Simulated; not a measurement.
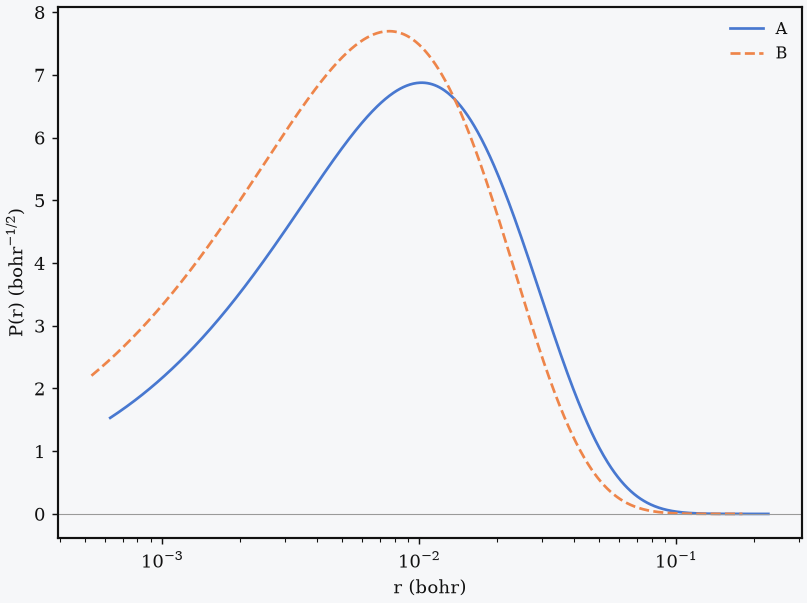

Two nuclei with the same 2 electrons, 1s2, were computed: Am⁹³⁺; Hg⁷⁸⁺. Theory: scalar-relativistic Kohn-Sham, LDA (Slater exchange, Perdew-Wang correlation), spin-polarised, spherical densities, point nucleus (computed with the in-house radial solver).

The plot shows P(r) = r R(r) of the 1s down orbital in both runs (large components where relativistic).

**Which curve belongs to which run?**

A is Hg⁷⁸⁺ (⟨r⟩ = 0.0165 bohr, eigenvalue −93.88 keV); B is Am⁹³⁺ (⟨r⟩ = 0.0129 bohr, eigenvalue −139.8 keV). The larger nuclear charge pulls the orbital in.

Timing: two timed runs behind this took 0.05 s of wall time each, on one thread (processor not recorded).
